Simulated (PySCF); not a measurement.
# C3H8O2Si: core binding energies at several levels of theory, part 2 of 4

PySCF 2.14.0. Atoms count from 0. Earlier steps stand in the parts before.

**4. X-ray photoelectron lines: PBE0, X2C**

The job: settings as JSON, then the geometry in Å.

```
{"job": {"kind": "xps", "xc": "PBE0"}, "charge": 0, "multiplicity": 1}
C      2.399377     0.424891     0.247974
O      1.060423     0.405405     0.708205
C      0.378980    -0.728347     0.478032
O      0.855956    -1.679628    -0.081970
C     -1.030257    -0.619934     0.971772
Si    -2.127913     0.454287    -0.144661
H      2.439687     0.322491    -0.846900
H      2.816422     1.392198     0.551652
H      2.979532    -0.397276     0.692003
H     -1.042967    -0.160166     1.972131
H     -1.457899    -1.630383     1.027393
H     -2.070696    -0.046425    -1.549846
H     -1.674672     1.875021    -0.106896
H     -3.534406     0.373358     0.351754
```

Level: delta-SCF UKS PBE0, pcX-2 on the ionised atom, pcseg-1 elsewhere, spin-free X2C.

Output:

```text
ground state, core basis on atom 0 (C), 159 functions
  cycle   1  E = -559.17350781  |g| = 8.13e-01
  cycle   2  E = -558.88654400  |g| = 1.48e+00
  cycle   3  E = -559.29244055  |g| = 2.32e-01
  cycle   4  E = -559.30234918  |g| = 7.44e-02
  cycle   5  E = -559.30327076  |g| = 1.93e-02
  cycle   6  E = -559.30335455  |g| = 4.22e-03
  cycle   7  E = -559.30335695  |g| = 8.92e-04
  cycle   8  E = -559.30335851  |g| = 3.05e-04
  E(ground) = -559.30351991 Eh
hole in C 1s of atom 0
  cycle   1  E = -548.02863106  |g| = 1.50e+00
  cycle   2  E = -547.08835831  |g| = 1.93e+00
  cycle   3  E = -548.47385067  |g| = 4.70e-01
  cycle   4  E = -548.51670109  |g| = 3.77e-01
  cycle   5  E = -548.56627225  |g| = 9.28e-02
  cycle   6  E = -548.56912493  |g| = 4.09e-02
  cycle   7  E = -548.56981339  |g| = 6.95e-03
  cycle   8  E = -548.56983834  |g| = 3.05e-03
  cycle   9  E = -548.56984697  |g| = 1.14e-03
  cycle  10  E = -548.56984812  |g| = 4.60e-04
  E(ion) = -548.57004388 Eh   <S^2> = 0.7645   hole on atom = 1.000   binding energy = 292.073 eV
ground state, core basis on atom 1 (O), 159 functions
  cycle   1  E = -559.33172413  |g| = 9.09e-02
  cycle   2  E = -559.33154571  |g| = 4.17e-02
  cycle   3  E = -559.33140333  |g| = 5.06e-02
  cycle   4  E = -559.33183328  |g| = 7.42e-03
  cycle   5  E = -559.33184261  |g| = 8.17e-04
  cycle   6  E = -559.33184323  |g| = 2.21e-04
  E(ground) = -559.33184371 Eh
hole in O 1s of atom 1
  cycle   1  E = -538.70948207  |g| = 2.24e+00
  cycle   2  E = -538.09504549  |g| = 2.33e+00
  cycle   3  E = -539.35062316  |g| = 7.01e-01
  cycle   4  E = -539.43068380  |g| = 5.25e-01
  cycle   5  E = -539.53191630  |g| = 5.52e-02
  cycle   6  E = -539.53290550  |g| = 2.16e-02
  cycle   7  E = -539.53314634  |g| = 3.18e-03
  cycle   8  E = -539.53315098  |g| = 1.18e-03
  cycle   9  E = -539.53315173  |g| = 3.97e-04
  E(ion) = -539.53313027 Eh   <S^2> = 0.7589   hole on atom = 1.000   binding energy = 538.750 eV
ground state, core basis on atom 2 (C), 159 functions
  cycle   1  E = -559.30992675  |g| = 8.18e-02
  cycle   2  E = -559.30908743  |g| = 8.99e-02
  cycle   3  E = -559.31046135  |g| = 2.21e-02
  cycle   4  E = -559.31053010  |g| = 1.10e-02
  cycle   5  E = -559.31055258  |g| = 1.29e-03
  cycle   6  E = -559.31055154  |g| = 1.58e-04
  E(ground) = -559.31068709 Eh
hole in C 1s of atom 2
  cycle   1  E = -547.96089891  |g| = 1.52e+00
  cycle   2  E = -545.65407459  |g| = 2.31e+00
  cycle   3  E = -548.30032309  |g| = 5.73e-01
  cycle   4  E = -548.42106102  |g| = 4.58e-01
  cycle   5  E = -548.48066170  |g| = 2.32e-01
  cycle   6  E = -548.49993890  |g| = 7.04e-02
  cycle   7  E = -548.50170269  |g| = 1.52e-02
  cycle   8  E = -548.50180583  |g| = 4.73e-03
  cycle   9  E = -548.50182640  |g| = 2.29e-03
  cycle  10  E = -548.50183931  |g| = 1.32e-03
  cycle  11  E = -548.50184706  |g| = 5.92e-04
  cycle  12  E = -548.50184881  |g| = 2.91e-04
  E(ion) = -548.50191146 Eh   <S^2> = 0.7733   hole on atom = 1.000   binding energy = 294.122 eV
ground state, core basis on atom 3 (O), 159 functions
  cycle   1  E = -559.33038690  |g| = 9.37e-02
  cycle   2  E = -559.32976414  |g| = 6.87e-02
  cycle   3  E = -559.32994627  |g| = 6.08e-02
  cycle   4  E = -559.33059720  |g| = 5.04e-03
  cycle   5  E = -559.33060158  |g| = 5.43e-04
  cycle   6  E = -559.33060092  |g| = 1.66e-04
  E(ground) = -559.33067691 Eh
hole in O 1s of atom 3
  cycle   1  E = -538.77246313  |g| = 2.23e+00
  cycle   2  E = -538.45537433  |g| = 2.12e+00
  cycle   3  E = -539.51455587  |g| = 4.90e-01
  cycle   4  E = -539.53481247  |g| = 4.18e-01
  cycle   5  E = -539.59984040  |g| = 5.05e-02
  cycle   6  E = -539.60075464  |g| = 1.91e-02
  cycle   7  E = -539.60094605  |g| = 2.90e-03
  cycle   8  E = -539.60095013  |g| = 1.15e-03
  cycle   9  E = -539.60095130  |g| = 3.91e-04
  E(ion) = -539.60100831 Eh   <S^2> = 0.7589   hole on atom = 1.000   binding energy = 536.872 eV
ground state, core basis on atom 4 (C), 159 functions
  cycle   1  E = -559.30352888  |g| = 7.16e-02
  cycle   2  E = -559.30252356  |g| = 8.53e-02
  cycle   3  E = -559.30372515  |g| = 3.06e-02
  cycle   4  E = -559.30389089  |g| = 7.53e-03
  cycle   5  E = -559.30390117  |g| = 6.60e-04
  cycle   6  E = -559.30390122  |g| = 1.47e-04
  E(ground) = -559.30383862 Eh
hole in C 1s of atom 4
  cycle   1  E = -548.06867685  |g| = 1.52e+00
  cycle   2  E = -547.54853210  |g| = 1.73e+00
  cycle   3  E = -548.56596447  |g| = 4.16e-01
  cycle   4  E = -548.58843142  |g| = 3.48e-01
  cycle   5  E = -548.63196760  |g| = 6.28e-02
  cycle   6  E = -548.63326202  |g| = 2.70e-02
  cycle   7  E = -548.63353327  |g| = 3.75e-03
  cycle   8  E = -548.63354191  |g| = 1.43e-03
  cycle   9  E = -548.63354396  |g| = 4.65e-04
  E(ion) = -548.63343651 Eh   <S^2> = 0.7626   hole on atom = 1.000   binding energy = 290.356 eV
ground state, core basis on atom 5 (Si), 170 functions
  cycle   1  E = -559.36811324  |g| = 2.08e-01
  cycle   2  E = -559.36814242  |g| = 3.14e-02
  cycle   3  E = -559.36810281  |g| = 2.99e-02
  cycle   4  E = -559.36828067  |g| = 7.96e-03
  cycle   5  E = -559.36829066  |g| = 1.98e-03
  cycle   6  E = -559.36829206  |g| = 3.70e-04
  E(ground) = -559.36827698 Eh
hole in Si 1s of atom 5
  cycle   1  E = -490.50632038  |g| = 4.38e+00
  cycle   2  E = -490.99538184  |g| = 1.85e+00
  cycle   3  E = -491.45894122  |g| = 5.08e-01
  cycle   4  E = -491.54175014  |g| = 3.16e-01
  cycle   5  E = -491.57605963  |g| = 1.27e-01
  cycle   6  E = -491.58270882  |g| = 1.60e-02
  cycle   7  E = -491.58280768  |g| = 6.11e-03
  cycle   8  E = -491.58282377  |g| = 1.59e-03
  cycle   9  E = -491.58282444  |g| = 5.07e-04
  cycle  10  E = -491.58282519  |g| = 1.92e-04
  E(ion) = -491.58273694 Eh   <S^2> = 0.7520   hole on atom = 1.000   binding energy = 1844.538 eV
hole in Si 2p of atom 5
  cycle   1  E = -555.11631329  |g| = 1.22e+00
  cycle   2  E = -555.19614819  |g| = 8.81e-01
  cycle   3  E = -555.42663425  |g| = 1.83e-01
  cycle   4  E = -555.43530830  |g| = 1.36e-01
  cycle   5  E = -555.44168943  |g| = 3.88e-02
  cycle   6  E = -555.44234326  |g| = 7.54e-03
  cycle   7  E = -555.44236899  |g| = 1.64e-03
  cycle   8  E = -555.44237007  |g| = 8.19e-04
  cycle   9  E = -555.44237121  |g| = 3.53e-04
  E(ion) = -555.44231228 Eh   <S^2> = 0.7530   hole on atom = 1.002   binding energy = 106.831 eV
  2p3/2 = 106.619 eV   2p1/2 = 107.234 eV
```

Wall time 63 s (1 thread of Arm Neoverse V1, shared host); peak memory 0.74 GiB.

The holes in one table. −ε is the ground-state orbital energy:

```
       hole  stands for                            environment  ΔSCF (eV; 2p as the shell's mean)  −ε (eV)   ⟨S²⟩
  C1s on C0          C0              methyl carbon bonded to O                             292.07    279.8  0.765
  O1s on O1          O1                    ester alkoxy oxygen                             538.75    524.3  0.759
  C1s on C2          C2                  ester carbonyl carbon                             294.12    281.9  0.773
  O1s on O3          O3                  ester carbonyl oxygen                             536.87    522.6  0.759
  C1s on C4          C4  sp3 CH2 bonded to Si, α to a carbonyl                             290.36    278.7  0.763
Si1s on Si5         Si5               silicon bonded to C, 3 H                            1844.54   1806.8  0.752
Si2p on Si5         Si5               silicon bonded to C, 3 H                             106.82     99.7  0.753
```

With the spin-orbit splitting: Si5 2p3/2 106.62, 2p1/2 107.23 eV. The table gives each 2p level as the mean over the whole 2p shell (two parts 2p3/2, one part 2p1/2), which differs a little from the single hole in the log.

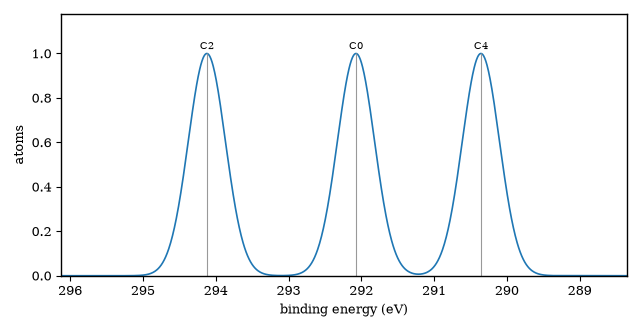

The C1s photoelectron lines, weighted by the number of atoms. Lines are broadened to a width of 0.60 eV (Gaussian).

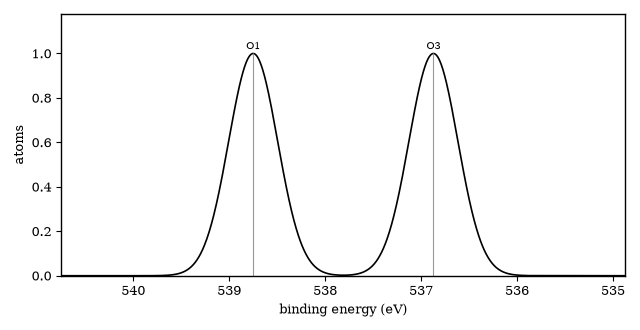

The O1s photoelectron lines, weighted by the number of atoms. Lines are broadened to a width of 0.60 eV (Gaussian).

**5. Core holes by ΔSCF: PBE, X2C**

Settings changed since step 4:

```diff
@@ -1,2 +1,2 @@
-{"job": {"kind": "xps", "xc": "PBE0"}, "charge": 0, "multiplicity": 1}
+{"job": {"kind": "xps", "xc": "PBE"}, "charge": 0, "multiplicity": 1}
 C      2.399377     0.424891     0.247974
```

With the program's defaults for keys left out, this is: delta-SCF UKS PBE, pcX-2 on the ionised atom, pcseg-1 elsewhere, spin-free X2C.

Output:

```text
ground state, core basis on atom 0 (C), 159 functions
  cycle   1  E = -559.10230238  |g| = 9.07e-01
  cycle   2  E = -558.33183725  |g| = 2.11e+00
  cycle   3  E = -559.21308930  |g| = 5.07e-01
  cycle   4  E = -559.26393167  |g| = 1.40e-01
  cycle   5  E = -559.26673091  |g| = 6.26e-02
  cycle   6  E = -559.26758011  |g| = 1.26e-02
  cycle   7  E = -559.26762269  |g| = 3.00e-03
  cycle   8  E = -559.26762285  |g| = 9.48e-04
  cycle   9  E = -559.26762503  |g| = 1.59e-04
  E(ground) = -559.26779077 Eh
hole in C 1s of atom 0
  cycle   1  E = -548.00675234  |g| = 1.51e+00
  cycle   2  E = -544.96526690  |g| = 2.62e+00
  cycle   3  E = -547.97603667  |g| = 1.13e+00
  cycle   4  E = -548.37177348  |g| = 6.73e-01
  cycle   5  E = -548.51987791  |g| = 2.77e-01
  cycle   6  E = -548.53744476  |g| = 1.88e-01
  cycle   7  E = -548.55092832  |g| = 1.53e-02
  cycle   8  E = -548.55106166  |g| = 4.42e-03
  cycle   9  E = -548.55107191  |g| = 1.68e-03
  cycle  10  E = -548.55107369  |g| = 4.99e-04
  E(ion) = -548.55128629 Eh   <S^2> = 0.7618   hole on atom = 1.000   binding energy = 291.611 eV
ground state, core basis on atom 1 (O), 159 functions
  cycle   1  E = -559.29483391  |g| = 1.14e-01
  cycle   2  E = -559.29400008  |g| = 7.59e-02
  cycle   3  E = -559.29285752  |g| = 1.09e-01
  cycle   4  E = -559.29490861  |g| = 2.29e-02
  cycle   5  E = -559.29500843  |g| = 2.05e-03
  cycle   6  E = -559.29500753  |g| = 6.33e-04
  cycle   7  E = -559.29500749  |g| = 1.12e-04
  E(ground) = -559.29496275 Eh
hole in O 1s of atom 1
  cycle   1  E = -538.68280387  |g| = 2.26e+00
  cycle   2  E = -536.17822339  |g| = 3.11e+00
  cycle   3  E = -538.93545483  |g| = 1.14e+00
  cycle   4  E = -539.16723933  |g| = 9.36e-01
  cycle   5  E = -539.47442782  |g| = 2.57e-01
  cycle   6  E = -539.50350333  |g| = 1.08e-01
  cycle   7  E = -539.50857265  |g| = 2.43e-02
  cycle   8  E = -539.50879834  |g| = 9.79e-03
  cycle   9  E = -539.50884452  |g| = 1.73e-03
  cycle  10  E = -539.50884497  |g| = 4.16e-04
  E(ion) = -539.50878112 Eh   <S^2> = 0.7571   hole on atom = 1.000   binding energy = 538.409 eV
ground state, core basis on atom 2 (C), 159 functions
  cycle   1  E = -559.27304238  |g| = 9.43e-02
  cycle   2  E = -559.27063674  |g| = 1.29e-01
  cycle   3  E = -559.27338459  |g| = 4.34e-02
  cycle   4  E = -559.27355319  |g| = 3.12e-02
  cycle   5  E = -559.27374147  |g| = 3.84e-03
  cycle   6  E = -559.27374474  |g| = 5.05e-04
  cycle   7  E = -559.27374361  |g| = 1.24e-04
  E(ground) = -559.27388612 Eh
hole in C 1s of atom 2
  cycle   1  E = -547.94787271  |g| = 1.53e+00
  cycle   2  E = -544.77450529  |g| = 2.78e+00
  cycle   3  E = -548.26560479  |g| = 6.04e-01
  cycle   4  E = -548.25139473  |g| = 7.52e-01
  cycle   5  E = -548.43222540  |g| = 3.94e-01
  cycle   6  E = -548.48872513  |g| = 1.22e-01
  cycle   7  E = -548.49355711  |g| = 4.39e-02
  cycle   8  E = -548.49435278  |g| = 1.31e-02
  cycle   9  E = -548.49443809  |g| = 2.55e-03
  cycle  10  E = -548.49444330  |g| = 6.99e-04
  cycle  11  E = -548.49444338  |g| = 2.39e-04
  E(ion) = -548.49449871 Eh   <S^2> = 0.7647   hole on atom = 1.000   binding energy = 293.322 eV
ground state, core basis on atom 3 (O), 159 functions
  cycle   1  E = -559.29421443  |g| = 1.17e-01
  cycle   2  E = -559.29175326  |g| = 1.23e-01
  cycle   3  E = -559.29204480  |g| = 1.16e-01
  cycle   4  E = -559.29448433  |g| = 1.59e-02
  cycle   5  E = -559.29453283  |g| = 1.06e-03
  cycle   6  E = -559.29453119  |g| = 5.06e-04
  cycle   7  E = -559.29453356  |g| = 1.31e-04
  E(ground) = -559.29458279 Eh
hole in O 1s of atom 3
  cycle   1  E = -538.74709886  |g| = 2.25e+00
  cycle   2  E = -537.74576279  |g| = 2.58e+00
  cycle   3  E = -539.32838421  |g| = 7.87e-01
  cycle   4  E = -539.30737297  |g| = 8.26e-01
  cycle   5  E = -539.56516584  |g| = 1.45e-01
  cycle   6  E = -539.57283988  |g| = 8.79e-02
  cycle   7  E = -539.57689302  |g| = 1.34e-02
  cycle   8  E = -539.57697068  |g| = 4.21e-03
  cycle   9  E = -539.57697828  |g| = 1.17e-03
  cycle  10  E = -539.57697878  |g| = 2.17e-04
  E(ion) = -539.57701259 Eh   <S^2> = 0.7572   hole on atom = 1.000   binding energy = 536.542 eV
ground state, core basis on atom 4 (C), 159 functions
  cycle   1  E = -559.26728106  |g| = 8.11e-02
  cycle   2  E = -559.26513394  |g| = 1.12e-01
  cycle   3  E = -559.26682916  |g| = 6.33e-02
  cycle   4  E = -559.26753216  |g| = 1.93e-02
  cycle   5  E = -559.26760995  |g| = 1.78e-03
  cycle   6  E = -559.26761041  |g| = 4.92e-04
  E(ground) = -559.26750678 Eh
hole in C 1s of atom 4
  cycle   1  E = -548.04534783  |g| = 1.53e+00
  cycle   2  E = -546.65111817  |g| = 2.30e+00
  cycle   3  E = -548.43199507  |g| = 6.72e-01
  cycle   4  E = -548.42603394  |g| = 6.94e-01
  cycle   5  E = -548.59546718  |g| = 2.07e-01
  cycle   6  E = -548.61034944  |g| = 8.11e-02
  cycle   7  E = -548.61282108  |g| = 1.23e-02
  cycle   8  E = -548.61288650  |g| = 4.07e-03
  cycle   9  E = -548.61289469  |g| = 6.61e-04
  cycle  10  E = -548.61289544  |g| = 2.77e-04
  E(ion) = -548.61273636 Eh   <S^2> = 0.7606   hole on atom = 1.000   binding energy = 289.931 eV
ground state, core basis on atom 5 (Si), 170 functions
  cycle   1  E = -559.33304773  |g| = 2.67e-01
  cycle   2  E = -559.33298363  |g| = 4.79e-02
  cycle   3  E = -559.33268907  |g| = 5.36e-02
  cycle   4  E = -559.33323487  |g| = 1.74e-02
  cycle   5  E = -559.33329093  |g| = 4.58e-03
  cycle   6  E = -559.33329300  |g| = 1.51e-03
  cycle   7  E = -559.33329581  |g| = 3.12e-04
  E(ground) = -559.33325545 Eh
hole in Si 1s of atom 5
  cycle   1  E = -490.50485141  |g| = 4.42e+00
  cycle   2  E = -488.01557273  |g| = 3.10e+00
  cycle   3  E = -482.61415560  |g| = 2.99e+00
  cycle   4  E = -491.31266294  |g| = 7.30e-01
  cycle   5  E = -490.96989228  |g| = 1.24e+00
  cycle   6  E = -491.54947166  |g| = 2.98e-01
  cycle   7  E = -491.58478044  |g| = 1.22e-01
  cycle   8  E = -491.58945965  |g| = 5.29e-02
  cycle   9  E = -491.59069973  |g| = 5.78e-03
  cycle  10  E = -491.59071482  |g| = 1.74e-03
  cycle  11  E = -491.59071610  |g| = 7.04e-04
  cycle  12  E = -491.59071675  |g| = 1.36e-04
  E(ion) = -491.59058425 Eh   <S^2> = 0.7515   hole on atom = 1.000   binding energy = 1843.372 eV
hole in Si 2p of atom 5
  cycle   1  E = -555.09077197  |g| = 1.23e+00
  cycle   2  E = -553.72499186  |g| = 1.82e+00
  cycle   3  E = -555.01825829  |g| = 9.54e-01
  cycle   4  E = -555.38393114  |g| = 2.87e-01
  cycle   5  E = -555.38591351  |g| = 2.88e-01
  cycle   6  E = -555.41816216  |g| = 6.63e-02
  cycle   7  E = -555.41990522  |g| = 2.44e-02
  cycle   8  E = -555.42015043  |g| = 5.60e-03
  cycle   9  E = -555.42016452  |g| = 1.64e-03
  cycle  10  E = -555.42016583  |g| = 6.14e-04
  cycle  11  E = -555.42016538  |g| = 1.29e-04
  E(ion) = -555.42006977 Eh   <S^2> = 0.7519   hole on atom = 1.002   binding energy = 106.483 eV
  2p3/2 = 106.266 eV   2p1/2 = 106.889 eV
```

Run time: 33 s. Hardware: 1 thread of Arm Neoverse V1, shared host; peak memory 0.64 GiB.

Binding energies by hole, beside the orbital energy of the ground state; the difference holds orbital relaxation and, for a density functional, its self-interaction error:

```
       hole  stands for                            environment  ΔSCF (eV; 2p as the shell's mean)  −ε (eV)   ⟨S²⟩
  C1s on C0          C0              methyl carbon bonded to O                             291.61    270.5  0.762
  O1s on O1          O1                    ester alkoxy oxygen                             538.41    511.9  0.757
  C1s on C2          C2                  ester carbonyl carbon                             293.32    272.3  0.765
  O1s on O3          O3                  ester carbonyl oxygen                             536.54    510.1  0.757
  C1s on C4          C4  sp3 CH2 bonded to Si, α to a carbonyl                             289.93    269.5  0.761
Si1s on Si5         Si5               silicon bonded to C, 3 H                            1843.37   1783.6  0.751
Si2p on Si5         Si5               silicon bonded to C, 3 H                             106.47     94.2  0.752
```

With the spin-orbit splitting: Si5 2p3/2 106.27, 2p1/2 106.89 eV. The table gives each 2p level as the mean over the whole 2p shell (two parts 2p3/2, one part 2p1/2), which differs a little from the single hole in the log.

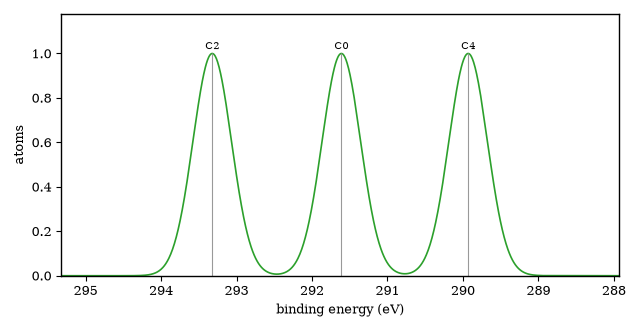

The C1s photoelectron lines, weighted by the number of atoms. Lines are broadened to a width of 0.60 eV (Gaussian).

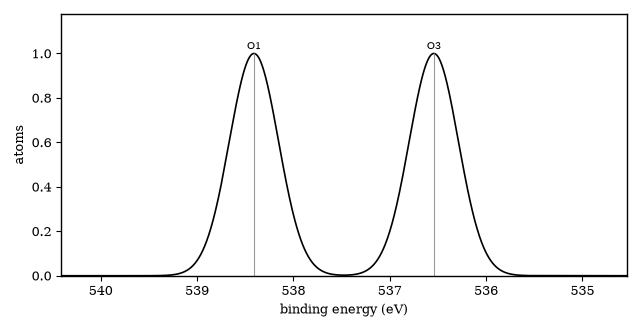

The O1s photoelectron lines, weighted by the number of atoms. Lines are broadened to a width of 0.60 eV (Gaussian).

(Part 2 of 4 ends here.)
